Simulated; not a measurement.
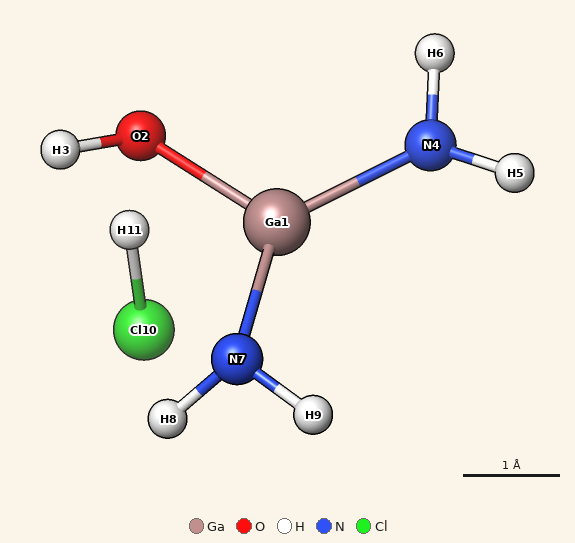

Figure 1. The input geometry (ball-and-stick view, seen at a tilt; atoms are numbered from 1 in the order of the input). Sticks mark near contacts. Bond lengths as drawn: Cl–H 1.36 Å, Ga–N 1.82 to 1.85 Å, Ga–O 1.87 Å, H–N 1.02 to 1.03 Å and H–O 0.98 Å.

# Molecular dynamics of GaN$_{2}$H$_{6}$ClO (part 1 of 5)

The run: molecular dynamics of GaN$_{2}$H$_{6}$ClO. Method and program: RKS revPBE/def2-SVP.

It belongs to a series of runs on one base structure; here: dynamics from the highest image of the converged band. Figures and captions count atoms from 1; the log counts them from 0 in places.

## Log
```
Engine: dft, x86_64-unknown-linux-gnu
Functional definition: revPBE
  parameter kappa = 1.245
  parameter beta = 0.06672455060314922
  exchange = pbe_x(kappa = kappa, mu = beta*pi^2/3)
  correlation = pbe_c(beta = beta)
1385 factors; their error is unknown
mean field evaluation 1: about -69984.9357 eV, gradient 1.0e2 eV
mean field evaluation 2: about -69913.2060 eV, gradient 2.0e2 eV
mean field evaluation 4: about -70004.4149 eV, gradient 2.2e1 eV
mean field evaluation 8: about -70005.4135 eV, gradient 2.3e-1 eV
mean field evaluation 16: about -70005.3460 eV, gradient 1.2e-3 eV
mean field -70005.34603739 eV, -2572.6490155462 hartree, gradient 3.9e-5 eV, S^2 0.000000; 0 other end points of the search recorded, 0 dependent functions left out
the calculation of the forces begins
reference -70005.34608942 eV, -2572.6490174582 hartree; 38, 38 occupied and 84, 84 virtual orbitals, 1385 factors
md step     0: t =     0.00 fs  T =   100.0 K  F+E_penalty+E_count = -70005.34603739 eV  E_kin = 0.116334 eV  conserved = -70005.22970339 eV  (29 SCF iters)
these checks for a lower state are left out or cut short: starts, cluster_reference, orbital_swaps, neighbouring_geometries, increment
1385 factors; their error is unknown
mean field -70005.34007872 eV, -2572.6487965693 hartree, gradient 2.3e-5 eV, S^2 0.000000; 0 other end points of the search recorded, 0 dependent functions left out
the calculation of the forces begins
reference -70005.34013081 eV, -2572.6487984836 hartree; 38, 38 occupied and 84, 84 virtual orbitals, 1385 factors
md step     1: t =     0.50 fs  T =    95.0 K  F+E_penalty+E_count = -70005.34007872 eV  E_kin = 0.110553 eV  conserved = -70005.22952590 eV  (31 SCF iters)
[... from here on the SCF iterations and repeated set-up lines of each step are left out, up to the last step ...]
md step     2: t =     1.00 fs  T =    81.5 K  F+E_penalty+E_count = -70005.32392167 eV  E_kin = 0.094834 eV  conserved = -70005.22908736 eV  (30 SCF iters)
md step     3: t =     1.50 fs  T =    65.1 K  F+E_penalty+E_count = -70005.30436564 eV  E_kin = 0.075788 eV  conserved = -70005.22857800 eV  (30 SCF iters)
md step     4: t =     2.00 fs  T =    52.5 K  F+E_penalty+E_count = -70005.28933080 eV  E_kin = 0.061116 eV  conserved = -70005.22821517 eV  (29 SCF iters)
md step     5: t =     2.50 fs  T =    48.4 K  F+E_penalty+E_count = -70005.28446722 eV  E_kin = 0.056316 eV  conserved = -70005.22815125 eV  (30 SCF iters)
md step     6: t =     3.00 fs  T =    53.6 K  F+E_penalty+E_count = -70005.29078454 eV  E_kin = 0.062381 eV  conserved = -70005.22840329 eV  (30 SCF iters)
md step     7: t =     3.50 fs  T =    64.9 K  F+E_penalty+E_count = -70005.30437280 eV  E_kin = 0.075521 eV  conserved = -70005.22885148 eV  (29 SCF iters)
md step     8: t =     4.00 fs  T =    76.5 K  F+E_penalty+E_count = -70005.31825030 eV  E_kin = 0.088947 eV  conserved = -70005.22930320 eV  (29 SCF iters)
md step     9: t =     4.50 fs  T =    82.4 K  F+E_penalty+E_count = -70005.32537735 eV  E_kin = 0.095804 eV  conserved = -70005.22957321 eV  (30 SCF iters)
md step    10: t =     5.00 fs  T =    79.1 K  F+E_penalty+E_count = -70005.32159242 eV  E_kin = 0.092051 eV  conserved = -70005.22954186 eV  (30 SCF iters)
md step    11: t =     5.50 fs  T =    67.3 K  F+E_penalty+E_count = -70005.30748550 eV  E_kin = 0.078285 eV  conserved = -70005.22920071 eV  (31 SCF iters)
md step    12: t =     6.00 fs  T =    51.4 K  F+E_penalty+E_count = -70005.28846064 eV  E_kin = 0.059776 eV  conserved = -70005.22868432 eV  (30 SCF iters)
md step    13: t =     6.50 fs  T =    38.1 K  F+E_penalty+E_count = -70005.27256497 eV  E_kin = 0.044324 eV  conserved = -70005.22824120 eV  (30 SCF iters)
md step    14: t =     7.00 fs  T =    33.1 K  F+E_penalty+E_count = -70005.26664318 eV  E_kin = 0.038536 eV  conserved = -70005.22810691 eV  (30 SCF iters)
md step    15: t =     7.50 fs  T =    38.2 K  F+E_penalty+E_count = -70005.27276573 eV  E_kin = 0.044416 eV  conserved = -70005.22834989 eV  (30 SCF iters)
md step    16: t =     8.00 fs  T =    50.2 K  F+E_penalty+E_count = -70005.28719072 eV  E_kin = 0.058362 eV  conserved = -70005.22882848 eV  (30 SCF iters)
md step    17: t =     8.50 fs  T =    62.9 K  F+E_penalty+E_count = -70005.30248940 eV  E_kin = 0.073193 eV  conserved = -70005.22929648 eV  (29 SCF iters)
md step    18: t =     9.00 fs  T =    70.3 K  F+E_penalty+E_count = -70005.31131187 eV  E_kin = 0.081763 eV  conserved = -70005.22954932 eV  (30 SCF iters)
md step    19: t =     9.50 fs  T =    68.9 K  F+E_penalty+E_count = -70005.30961055 eV  E_kin = 0.080110 eV  conserved = -70005.22950080 eV  (29 SCF iters)
md step    20: t =    10.00 fs  T =    59.2 K  F+E_penalty+E_count = -70005.29806332 eV  E_kin = 0.068877 eV  conserved = -70005.22918627 eV  (31 SCF iters)
md step    21: t =    10.50 fs  T =    45.4 K  F+E_penalty+E_count = -70005.28155038 eV  E_kin = 0.052814 eV  conserved = -70005.22873627 eV  (30 SCF iters)
md step    22: t =    11.00 fs  T =    33.3 K  F+E_penalty+E_count = -70005.26708296 eV  E_kin = 0.038746 eV  conserved = -70005.22833730 eV  (30 SCF iters)
md step    23: t =    11.50 fs  T =    28.1 K  F+E_penalty+E_count = -70005.26086762 eV  E_kin = 0.032703 eV  conserved = -70005.22816425 eV  (30 SCF iters)
md step    24: t =    12.00 fs  T =    32.1 K  F+E_penalty+E_count = -70005.26558791 eV  E_kin = 0.037289 eV  conserved = -70005.22829896 eV  (29 SCF iters)
md step    25: t =    12.50 fs  T =    43.4 K  F+E_penalty+E_count = -70005.27915428 eV  E_kin = 0.050471 eV  conserved = -70005.22868316 eV  (31 SCF iters)
md step    26: t =    13.00 fs  T =    57.1 K  F+E_penalty+E_count = -70005.29561639 eV  E_kin = 0.066472 eV  conserved = -70005.22914459 eV  (30 SCF iters)
md step    27: t =    13.50 fs  T =    67.4 K  F+E_penalty+E_count = -70005.30783618 eV  E_kin = 0.078358 eV  conserved = -70005.22947818 eV  (31 SCF iters)
md step    28: t =    14.00 fs  T =    69.8 K  F+E_penalty+E_count = -70005.31068770 eV  E_kin = 0.081155 eV  conserved = -70005.22953228 eV  (30 SCF iters)
md step    29: t =    14.50 fs  T =    63.7 K  F+E_penalty+E_count = -70005.30340890 eV  E_kin = 0.074133 eV  conserved = -70005.22927620 eV  (31 SCF iters)
md step    30: t =    15.00 fs  T =    52.6 K  F+E_penalty+E_count = -70005.29003480 eV  E_kin = 0.061204 eV  conserved = -70005.22883031 eV  (30 SCF iters)
md step    31: t =    15.50 fs  T =    42.2 K  F+E_penalty+E_count = -70005.27749287 eV  E_kin = 0.049071 eV  conserved = -70005.22842214 eV  (29 SCF iters)
md step    32: t =    16.00 fs  T =    37.7 K  F+E_penalty+E_count = -70005.27210607 eV  E_kin = 0.043848 eV  conserved = -70005.22825831 eV  (29 SCF iters)
md step    33: t =    16.50 fs  T =    41.3 K  F+E_penalty+E_count = -70005.27644096 eV  E_kin = 0.048044 eV  conserved = -70005.22839734 eV  (29 SCF iters)
md step    34: t =    17.00 fs  T =    51.3 K  F+E_penalty+E_count = -70005.28837557 eV  E_kin = 0.059641 eV  conserved = -70005.22873452 eV  (32 SCF iters)
md step    35: t =    17.50 fs  T =    63.2 K  F+E_penalty+E_count = -70005.30264538 eV  E_kin = 0.073550 eV  conserved = -70005.22909561 eV  (29 SCF iters)
md step    36: t =    18.00 fs  T =    72.4 K  F+E_penalty+E_count = -70005.31352535 eV  E_kin = 0.084188 eV  conserved = -70005.22933711 eV  (30 SCF iters)
md step    37: t =    18.50 fs  T =    75.4 K  F+E_penalty+E_count = -70005.31713433 eV  E_kin = 0.087750 eV  conserved = -70005.22938439 eV  (30 SCF iters)
md step    38: t =    19.00 fs  T =    71.7 K  F+E_penalty+E_count = -70005.31268046 eV  E_kin = 0.083451 eV  conserved = -70005.22922936 eV  (30 SCF iters)
md step    39: t =    19.50 fs  T =    63.3 K  F+E_penalty+E_count = -70005.30260495 eV  E_kin = 0.073679 eV  conserved = -70005.22892583 eV  (30 SCF iters)
md step    40: t =    20.00 fs  T =    54.2 K  F+E_penalty+E_count = -70005.29168874 eV  E_kin = 0.063100 eV  conserved = -70005.22858828 eV  (29 SCF iters)
md step    41: t =    20.50 fs  T =    48.9 K  F+E_penalty+E_count = -70005.28520758 eV  E_kin = 0.056841 eV  conserved = -70005.22836634 eV  (29 SCF iters)
md step    42: t =    21.00 fs  T =    50.0 K  F+E_penalty+E_count = -70005.28659445 eV  E_kin = 0.058215 eV  conserved = -70005.22837942 eV  (29 SCF iters)
md step    43: t =    21.50 fs  T =    57.6 K  F+E_penalty+E_count = -70005.29563040 eV  E_kin = 0.066989 eV  conserved = -70005.22864094 eV  (31 SCF iters)
md step    44: t =    22.00 fs  T =    68.1 K  F+E_penalty+E_count = -70005.30828258 eV  E_kin = 0.079250 eV  conserved = -70005.22903295 eV  (31 SCF iters)
md step    45: t =    22.50 fs  T =    76.7 K  F+E_penalty+E_count = -70005.31853373 eV  E_kin = 0.089172 eV  conserved = -70005.22936184 eV  (30 SCF iters)
md step    46: t =    23.00 fs  T =    79.0 K  F+E_penalty+E_count = -70005.32135553 eV  E_kin = 0.091895 eV  conserved = -70005.22946087 eV  (30 SCF iters)
md step    47: t =    23.50 fs  T =    73.9 K  F+E_penalty+E_count = -70005.31525441 eV  E_kin = 0.085971 eV  conserved = -70005.22928319 eV  (31 SCF iters)
md step    48: t =    24.00 fs  T =    63.6 K  F+E_penalty+E_count = -70005.30297049 eV  E_kin = 0.074037 eV  conserved = -70005.22893398 eV  (30 SCF iters)
md step    49: t =    24.50 fs  T =    52.7 K  F+E_penalty+E_count = -70005.28986709 eV  E_kin = 0.061257 eV  conserved = -70005.22860968 eV  (30 SCF iters)
md step    50: t =    25.00 fs  T =    45.1 K  F+E_penalty+E_count = -70005.28095404 eV  E_kin = 0.052485 eV  conserved = -70005.22846932 eV  (31 SCF iters)
md step    51: t =    25.50 fs  T =    42.9 K  F+E_penalty+E_count = -70005.27845977 eV  E_kin = 0.049922 eV  conserved = -70005.22853822 eV  (30 SCF iters)
md step    52: t =    26.00 fs  T =    45.3 K  F+E_penalty+E_count = -70005.28137020 eV  E_kin = 0.052642 eV  conserved = -70005.22872831 eV  (30 SCF iters)
md step    53: t =    26.50 fs  T =    49.7 K  F+E_penalty+E_count = -70005.28669322 eV  E_kin = 0.057761 eV  conserved = -70005.22893185 eV  (31 SCF iters)
md step    54: t =    27.00 fs  T =    53.3 K  F+E_penalty+E_count = -70005.29112506 eV  E_kin = 0.062043 eV  conserved = -70005.22908179 eV  (30 SCF iters)
md step    55: t =    27.50 fs  T =    54.2 K  F+E_penalty+E_count = -70005.29218583 eV  E_kin = 0.063039 eV  conserved = -70005.22914641 eV  (30 SCF iters)
md step    56: t =    28.00 fs  T =    51.3 K  F+E_penalty+E_count = -70005.28880553 eV  E_kin = 0.059699 eV  conserved = -70005.22910636 eV  (30 SCF iters)
md step    57: t =    28.50 fs  T =    45.3 K  F+E_penalty+E_count = -70005.28163677 eV  E_kin = 0.052678 eV  conserved = -70005.22895898 eV  (31 SCF iters)
md step    58: t =    29.00 fs  T =    38.1 K  F+E_penalty+E_count = -70005.27304056 eV  E_kin = 0.044298 eV  conserved = -70005.22874268 eV  (32 SCF iters)
md step    59: t =    29.50 fs  T =    32.5 K  F+E_penalty+E_count = -70005.26641159 eV  E_kin = 0.037862 eV  conserved = -70005.22854942 eV  (29 SCF iters)
md step    60: t =    30.00 fs  T =    31.1 K  F+E_penalty+E_count = -70005.26472591 eV  E_kin = 0.036235 eV  conserved = -70005.22849065 eV  (32 SCF iters)
md step    61: t =    30.50 fs  T =    34.6 K  F+E_penalty+E_count = -70005.26886229 eV  E_kin = 0.040238 eV  conserved = -70005.22862397 eV  (32 SCF iters)
md step    62: t =    31.00 fs  T =    41.2 K  F+E_penalty+E_count = -70005.27678018 eV  E_kin = 0.047885 eV  conserved = -70005.22889557 eV  (30 SCF iters)
md step    63: t =    31.50 fs  T =    47.5 K  F+E_penalty+E_count = -70005.28437290 eV  E_kin = 0.055216 eV  conserved = -70005.22915653 eV  (30 SCF iters)
md step    64: t =    32.00 fs  T =    50.3 K  F+E_penalty+E_count = -70005.28773079 eV  E_kin = 0.058479 eV  conserved = -70005.22925186 eV  (30 SCF iters)
md step    65: t =    32.50 fs  T =    48.4 K  F+E_penalty+E_count = -70005.28546277 eV  E_kin = 0.056337 eV  conserved = -70005.22912599 eV  (30 SCF iters)
md step    66: t =    33.00 fs  T =    43.5 K  F+E_penalty+E_count = -70005.27950595 eV  E_kin = 0.050638 eV  conserved = -70005.22886805 eV  (30 SCF iters)
md step    67: t =    33.50 fs  T =    38.8 K  F+E_penalty+E_count = -70005.27377763 eV  E_kin = 0.045127 eV  conserved = -70005.22865108 eV  (31 SCF iters)
md step    68: t =    34.00 fs  T =    37.0 K  F+E_penalty+E_count = -70005.27159426 eV  E_kin = 0.042994 eV  conserved = -70005.22860009 eV  (31 SCF iters)
md step    69: t =    34.50 fs  T =    38.8 K  F+E_penalty+E_count = -70005.27379192 eV  E_kin = 0.045089 eV  conserved = -70005.22870321 eV  (31 SCF iters)
md step    70: t =    35.00 fs  T =    43.0 K  F+E_penalty+E_count = -70005.27883160 eV  E_kin = 0.049978 eV  conserved = -70005.22885336 eV  (30 SCF iters)
md step    71: t =    35.50 fs  T =    47.6 K  F+E_penalty+E_count = -70005.28434630 eV  E_kin = 0.055389 eV  conserved = -70005.22895743 eV  (31 SCF iters)
md step    72: t =    36.00 fs  T =    51.2 K  F+E_penalty+E_count = -70005.28856468 eV  E_kin = 0.059568 eV  conserved = -70005.22899631 eV  (30 SCF iters)
md step    73: t =    36.50 fs  T =    53.0 K  F+E_penalty+E_count = -70005.29070582 eV  E_kin = 0.061709 eV  conserved = -70005.22899669 eV  (31 SCF iters)
md step    74: t =    37.00 fs  T =    53.0 K  F+E_penalty+E_count = -70005.29067608 eV  E_kin = 0.061700 eV  conserved = -70005.22897606 eV  (30 SCF iters)
md step    75: t =    37.50 fs  T =    51.5 K  F+E_penalty+E_count = -70005.28882119 eV  E_kin = 0.059895 eV  conserved = -70005.22892639 eV  (31 SCF iters)
md step    76: t =    38.00 fs  T =    49.1 K  F+E_penalty+E_count = -70005.28599988 eV  E_kin = 0.057161 eV  conserved = -70005.22883873 eV  (31 SCF iters)
md step    77: t =    38.50 fs  T =    47.2 K  F+E_penalty+E_count = -70005.28363954 eV  E_kin = 0.054901 eV  conserved = -70005.22873837 eV  (30 SCF iters)
md step    78: t =    39.00 fs  T =    46.9 K  F+E_penalty+E_count = -70005.28330042 eV  E_kin = 0.054612 eV  conserved = -70005.22868843 eV  (30 SCF iters)
md step    79: t =    39.50 fs  T =    49.0 K  F+E_penalty+E_count = -70005.28572798 eV  E_kin = 0.056981 eV  conserved = -70005.22874680 eV  (30 SCF iters)
md step    80: t =    40.00 fs  T =    52.5 K  F+E_penalty+E_count = -70005.29003454 eV  E_kin = 0.061129 eV  conserved = -70005.22890508 eV  (30 SCF iters)
md step    81: t =    40.50 fs  T =    55.7 K  F+E_penalty+E_count = -70005.29388076 eV  E_kin = 0.064812 eV  conserved = -70005.22906914 eV  (31 SCF iters)
md step    82: t =    41.00 fs  T =    56.5 K  F+E_penalty+E_count = -70005.29490165 eV  E_kin = 0.065786 eV  conserved = -70005.22911603 eV  (30 SCF iters)
md step    83: t =    41.50 fs  T =    54.6 K  F+E_penalty+E_count = -70005.29250469 eV  E_kin = 0.063509 eV  conserved = -70005.22899589 eV  (31 SCF iters)
md step    84: t =    42.00 fs  T =    51.4 K  F+E_penalty+E_count = -70005.28855241 eV  E_kin = 0.059761 eV  conserved = -70005.22879113 eV  (30 SCF iters)
md step    85: t =    42.50 fs  T =    49.4 K  F+E_penalty+E_count = -70005.28610959 eV  E_kin = 0.057448 eV  conserved = -70005.22866202 eV  (30 SCF iters)
md step    86: t =    43.00 fs  T =    50.2 K  F+E_penalty+E_count = -70005.28708487 eV  E_kin = 0.058375 eV  conserved = -70005.22870968 eV  (30 SCF iters)
md step    87: t =    43.50 fs  T =    53.2 K  F+E_penalty+E_count = -70005.29074957 eV  E_kin = 0.061863 eV  conserved = -70005.22888697 eV  (32 SCF iters)
md step    88: t =    44.00 fs  T =    56.2 K  F+E_penalty+E_count = -70005.29440667 eV  E_kin = 0.065356 eV  conserved = -70005.22905109 eV  (30 SCF iters)
md step    89: t =    44.50 fs  T =    57.1 K  F+E_penalty+E_count = -70005.29548052 eV  E_kin = 0.066387 eV  conserved = -70005.22909355 eV  (31 SCF iters)
md step    90: t =    45.00 fs  T =    55.1 K  F+E_penalty+E_count = -70005.29316390 eV  E_kin = 0.064150 eV  conserved = -70005.22901361 eV  (31 SCF iters)
md step    91: t =    45.50 fs  T =    51.3 K  F+E_penalty+E_count = -70005.28851307 eV  E_kin = 0.059625 eV  conserved = -70005.22888781 eV  (30 SCF iters)
md step    92: t =    46.00 fs  T =    46.9 K  F+E_penalty+E_count = -70005.28336927 eV  E_kin = 0.054576 eV  conserved = -70005.22879281 eV  (31 SCF iters)
md step    93: t =    46.50 fs  T =    43.4 K  F+E_penalty+E_count = -70005.27920672 eV  E_kin = 0.050450 eV  conserved = -70005.22875710 eV  (31 SCF iters)
md step    94: t =    47.00 fs  T =    41.2 K  F+E_penalty+E_count = -70005.27665415 eV  E_kin = 0.047890 eV  conserved = -70005.22876384 eV  (31 SCF iters)
md step    95: t =    47.50 fs  T =    40.3 K  F+E_penalty+E_count = -70005.27567781 eV  E_kin = 0.046889 eV  conserved = -70005.22878834 eV  (30 SCF iters)
md step    96: t =    48.00 fs  T =    40.5 K  F+E_penalty+E_count = -70005.27591300 eV  E_kin = 0.047085 eV  conserved = -70005.22882828 eV  (31 SCF iters)
md step    97: t =    48.50 fs  T =    41.1 K  F+E_penalty+E_count = -70005.27671292 eV  E_kin = 0.047814 eV  conserved = -70005.22889867 eV  (30 SCF iters)
md step    98: t =    49.00 fs  T =    41.3 K  F+E_penalty+E_count = -70005.27699188 eV  E_kin = 0.047999 eV  conserved = -70005.22899249 eV  (30 SCF iters)
md step    99: t =    49.50 fs  T =    39.8 K  F+E_penalty+E_count = -70005.27540368 eV  E_kin = 0.046352 eV  conserved = -70005.22905200 eV  (30 SCF iters)
md step   100: t =    50.00 fs  T =    36.3 K  F+E_penalty+E_count = -70005.27122371 eV  E_kin = 0.042225 eV  conserved = -70005.22899864 eV  (31 SCF iters)
md step   101: t =    50.50 fs  T =    31.5 K  F+E_penalty+E_count = -70005.26545152 eV  E_kin = 0.036634 eV  conserved = -70005.22881722 eV  (31 SCF iters)
md step   102: t =    51.00 fs  T =    27.8 K  F+E_penalty+E_count = -70005.26092868 eV  E_kin = 0.032318 eV  conserved = -70005.22861069 eV  (32 SCF iters)
md step   103: t =    51.50 fs  T =    27.7 K  F+E_penalty+E_count = -70005.26075369 eV  E_kin = 0.032213 eV  conserved = -70005.22854048 eV  (32 SCF iters)
md step   104: t =    52.00 fs  T =    32.0 K  F+E_penalty+E_count = -70005.26591238 eV  E_kin = 0.037228 eV  conserved = -70005.22868418 eV  (31 SCF iters)
md step   105: t =    52.50 fs  T =    38.9 K  F+E_penalty+E_count = -70005.27416820 eV  E_kin = 0.045213 eV  conserved = -70005.22895523 eV  (33 SCF iters)
md step   106: t =    53.00 fs  T =    44.8 K  F+E_penalty+E_count = -70005.28134844 eV  E_kin = 0.052175 eV  conserved = -70005.22917394 eV  (31 SCF iters)
md step   107: t =    53.50 fs  T =    47.1 K  F+E_penalty+E_count = -70005.28401782 eV  E_kin = 0.054808 eV  conserved = -70005.22921014 eV  (31 SCF iters)
md step   108: t =    54.00 fs  T =    45.1 K  F+E_penalty+E_count = -70005.28147138 eV  E_kin = 0.052410 eV  conserved = -70005.22906152 eV  (31 SCF iters)
md step   109: t =    54.50 fs  T =    40.4 K  F+E_penalty+E_count = -70005.27584575 eV  E_kin = 0.047019 eV  conserved = -70005.22882685 eV  (31 SCF iters)
md step   110: t =    55.00 fs  T =    36.1 K  F+E_penalty+E_count = -70005.27067344 eV  E_kin = 0.042045 eV  conserved = -70005.22862814 eV  (30 SCF iters)
md step   111: t =    55.50 fs  T =    34.8 K  F+E_penalty+E_count = -70005.26901885 eV  E_kin = 0.040473 eV  conserved = -70005.22854597 eV  (33 SCF iters)
md step   112: t =    56.00 fs  T =    37.5 K  F+E_penalty+E_count = -70005.27220517 eV  E_kin = 0.043611 eV  conserved = -70005.22859427 eV  (32 SCF iters)
md step   113: t =    56.50 fs  T =    43.7 K  F+E_penalty+E_count = -70005.27953889 eV  E_kin = 0.050802 eV  conserved = -70005.22873681 eV  (31 SCF iters)
md step   114: t =    57.00 fs  T =    51.5 K  F+E_penalty+E_count = -70005.28882981 eV  E_kin = 0.059911 eV  conserved = -70005.22891927 eV  (31 SCF iters)
md step   115: t =    57.50 fs  T =    58.6 K  F+E_penalty+E_count = -70005.29723798 eV  E_kin = 0.068147 eV  conserved = -70005.22909134 eV  (31 SCF iters)
md step   116: t =    58.00 fs  T =    62.7 K  F+E_penalty+E_count = -70005.30211013 eV  E_kin = 0.072906 eV  conserved = -70005.22920459 eV  (31 SCF iters)
md step   117: t =    58.50 fs  T =    62.4 K  F+E_penalty+E_count = -70005.30179113 eV  E_kin = 0.072586 eV  conserved = -70005.22920528 eV  (31 SCF iters)
```

Cost: the revPBE/def2-SVP dynamics run behind this (11 atoms in its input) took 3.5 min of wall time on 4 threads of Intel Xeon Platinum 8375C (Ice Lake), with a peak memory of 0.2 GiB. Launch command: `dft run input.yaml --threads 4 --pin off --max-ram 5120MiB --backend cpu --events-out ev --progress --plain --runs-dir out`. The host was shared, so the time is rough. The program was a development build.
